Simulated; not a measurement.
Single-point calculation of WS$_{2}$

- system: WS$_{2}$, multiplicity 3
- method: UKS LC-wPBE with omega 0.2 1/bohr/def2-TZVP

The geometry comes from this level: PBE-D4/def2-TZVP.

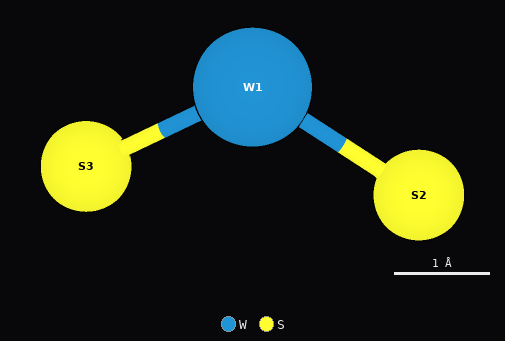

Fig. 1: The structure (ball-and-stick view, seen at a tilt; atoms are numbered from 1 in the order of the input). Sticks mark near contacts. Bond lengths as drawn: S–W 2.13 Å.

### Outcome

| quantity | value |
| --- | --- |
| outcome | refused by the program |
| hardware | 2 threads of Arm Neoverse N1, 40 GiB of memory available, shared host |

### What went wrong

The program refused the input: “YAML parse error: error: line 10 column 19: hamiltonian.xc: the parameter omega has a unit: it is given as 0.2/bohr or 0.2/angstrom --> <input>:10:19 | 8 | gaussian: {orbitals: def2-TZVP, initial_orbitals: start.molden} 9 | magnetization: {spin_polarized: true, initial_magnetization: 2} 10 | hamiltonian: {xc: {name: …”

### Input file
```yaml
crystal:
  periodic: [false, false, false]
  atoms:
    - {symbol: W, position_ang: [0.782863, 0.095429, 0.012420]}
    - {symbol: S, position_ang: [-0.187390, -1.769454, 0.361229]}
    - {symbol: S, position_ang: [-0.595483, 1.674024, -0.373649]}
basis:
  gaussian: {orbitals: def2-TZVP, initial_orbitals: start.molden}
magnetization: {spin_polarized: true, initial_magnetization: 2}
hamiltonian: {xc: {name: LC-wPBE, parameters: {omega: 0.2}}}
scf: {omitted_lower_state_checks: [starts]}
output: {orbitals: {seedname: orbitals}}
```

Command:
```bash
dft run in.yaml --threads 2 --pin off --events-out ev --progress --plain --max-ram 4352MiB
```

### What the program printed
```
Error: YAML parse error: error: line 10 column 19: hamiltonian.xc: the parameter omega has a unit: it is given as 0.2/bohr or 0.2/angstrom
  --> <input>:10:19
   |
 8 |   gaussian: {orbitals: def2-TZVP, initial_orbitals: start.molden}
 9 | magnetization: {spin_polarized: true, initial_magnetization: 2}
10 | hamiltonian: {xc: {name: LC-wPBE, parameters: {omega: 0.2}}}
   |                   ^ hamiltonian.xc: the parameter omega has a unit: it is given as 0.2/bohr or 0.2/angstrom
11 | scf: {omitted_lower_state_checks: [starts]}
12 | output: {orbitals: {seedname: orbitals}}
   |
```

Timing: the run behind this (3 atoms in its input) lasted 0.05 s of wall time on 2 threads of Arm Neoverse N1. The machine was shared with other jobs. The program was a development build.
